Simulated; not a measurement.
# Transmission over the surface Brillouin zone: Pt(111) / one layer of Rh(111) / Pt(111)

Electrons pass Pt(111) / one layer of Rh(111) / Pt(111) along the stacking direction (LDA). Each point is one wave vector in the plane, which is kept on the way through; one spin is counted, at 0.01 eV from the Fermi level. The mesh has 30 × 30 points. All parts share one lattice in the plane, so those that would have another are stretched or squeezed there. The atoms stand where they were built, without relaxation. Spin–orbit coupling is left out.

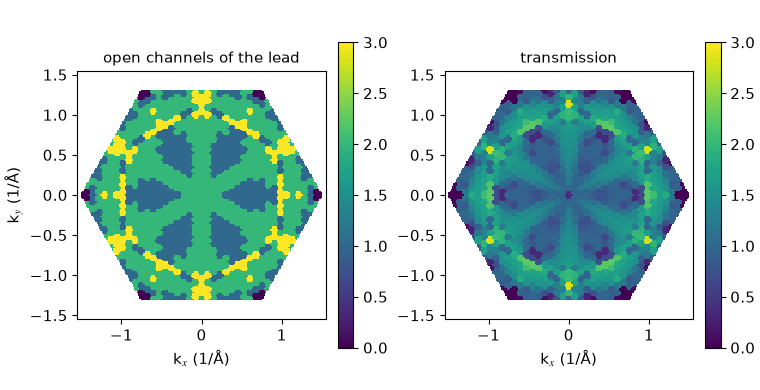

Averaged over the zone the lead offers 1.79 channels a cell and 1.2 pass, 69 %.

Values given without a source come from calculations.

Measured cost: 2.3 min on 4 threads of Arm Neoverse V1, shared host (SCF and transmission, LDA, Pt8Rh, 9 atoms, k-mesh 15×15×2, cutoff 420 eV).
